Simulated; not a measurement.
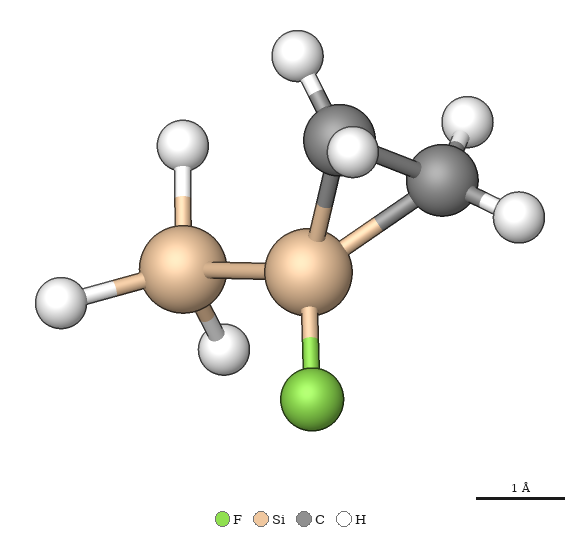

This is the input geometry for a relaxation of C2H7FSi2. A ball-and-stick model, seen from a free direction.

The start comes from PBE-D4/def2-SVP.

These are results of RKS PBE0-D4/def2-TZVP, not measurements.

Input file:
```yaml
crystal:
  periodic: [false, false, false]
  atoms:
    - {symbol: F, position_ang: [-2.126191, -0.513017, 0.856159]}
    - {symbol: Si, position_ang: [-0.627332, -0.157090, 0.269949]}
    - {symbol: Si, position_ang: [1.082793, -0.585059, 1.785487]}
    - {symbol: C, position_ang: [-0.530768, 1.177499, -1.027039]}
    - {symbol: C, position_ang: [-0.393185, -0.277939, -1.575306]}
    - {symbol: H, position_ang: [1.000934, 0.311831, 2.991498]}
    - {symbol: H, position_ang: [2.375882, -0.313908, 1.061356]}
    - {symbol: H, position_ang: [1.058922, -2.020163, 2.238493]}
    - {symbol: H, position_ang: [-1.464635, 1.705237, -1.290744]}
    - {symbol: H, position_ang: [0.353978, 1.833460, -1.095856]}
    - {symbol: H, position_ang: [0.584618, -0.569225, -1.996455]}
    - {symbol: H, position_ang: [-1.238016, -0.646826, -2.183343]}
basis:
  gaussian: {orbitals: def2-TZVP}
hamiltonian: {xc: pbe0, dispersion: d4}
relax: {f_tol: 0.005, max_steps: 150}
```

Run as
```bash
dft run in.yaml --threads 4 --pin off --events-out ev --progress --plain --max-ram 10444MiB
```

Where does the relaxation end?

The largest moves after the best rigid fit, 0.090 Å, are those of H6 and H7. Largest moves by element: H 0.090 Å, F 0.065 Å, C 0.031 Å, Si 0.015 Å. Near-neighbour distances that change, for instance: F1–Si2 1.648 → 1.604 Å, Si2–C4 1.863 → 1.835 Å, Si3–H6 1.505 → 1.486 Å, C4–H10 1.104 → 1.085 Å. After 8 geometry steps the energy has fallen by 7.65 kJ/mol. Largest force component: 1.2 eV/Å at the start, 0.0038 eV/Å at the end.

Final geometry:

```xyz
12

F    -2.0766   -0.4702    0.8547
Si   -0.6223   -0.1459    0.2610
Si    1.0793   -0.5780    1.7759
C    -0.5166    1.1650   -1.0182
C    -0.4101   -0.2946   -1.5553
H     0.9323    0.2546    2.9980
H     2.3529   -0.2318    1.0907
H     1.0990   -2.0126    2.1629
H    -1.4231    1.6960   -1.2937
H     0.3709    1.7830   -1.1095
H     0.5441   -0.5878   -1.9813
H    -1.2528   -0.6330   -2.1511
```

The end point in the same view:

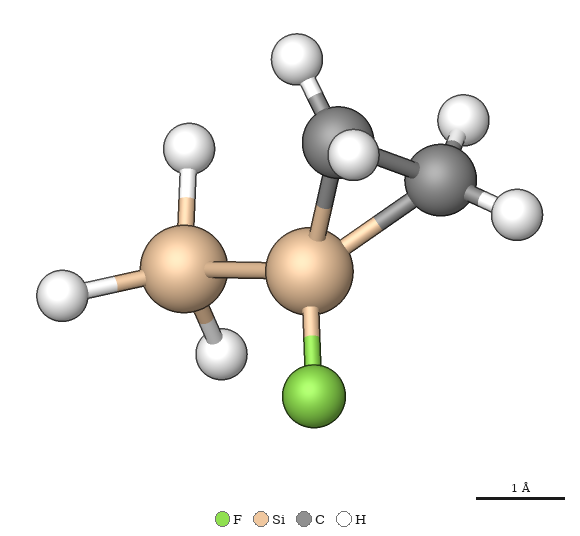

The PBE0-D4/def2-TZVP relaxation behind this (12 atoms in its input) took 42 s (wall time) on 4 threads of Arm Neoverse V1. The host was shared, so the time is rough. The program was a development build.
